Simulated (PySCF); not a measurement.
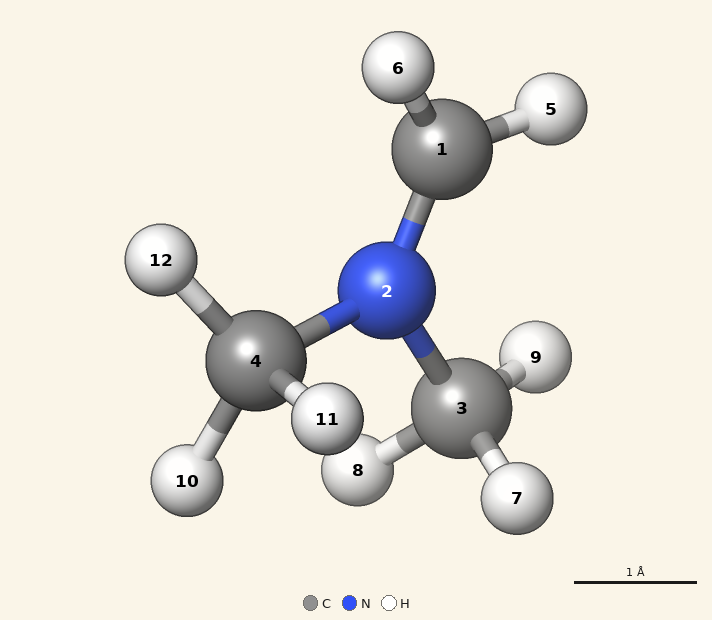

The atoms are numbered. Charge +1, singlet. Geometry: a distorted geometry made from a computed GFN2-xTB structure, not a minimum.

Which atoms are bonded, and how long are the bonds?

```json
{"bond": "C1–N2", "length (Å)": "1.257", "order": "double"}
{"bond": "C1–H5", "length (Å)": "1.087", "order": "single"}
{"bond": "C1–H6", "length (Å)": "1.049", "order": "single"}
{"bond": "N2–C3", "length (Å)": "1.474", "order": "single"}
{"bond": "N2–C4", "length (Å)": "1.463", "order": "single"}
{"bond": "C3–H7", "length (Å)": "1.131", "order": "single"}
{"bond": "C3–H8", "length (Å)": "1.137", "order": "single"}
{"bond": "C3–H9", "length (Å)": "1.078", "order": "single"}
{"bond": "C4–H10", "length (Å)": "1.258", "order": "single"}
{"bond": "C4–H11", "length (Å)": "1.230", "order": "single"}
{"bond": "C4–H12", "length (Å)": "1.207", "order": "single"}
```

Timing: the PBE0/pcSseg-1 NMR shielding run behind this (12 atoms in its input) took 6.7 s of wall time on one thread (processor not recorded).
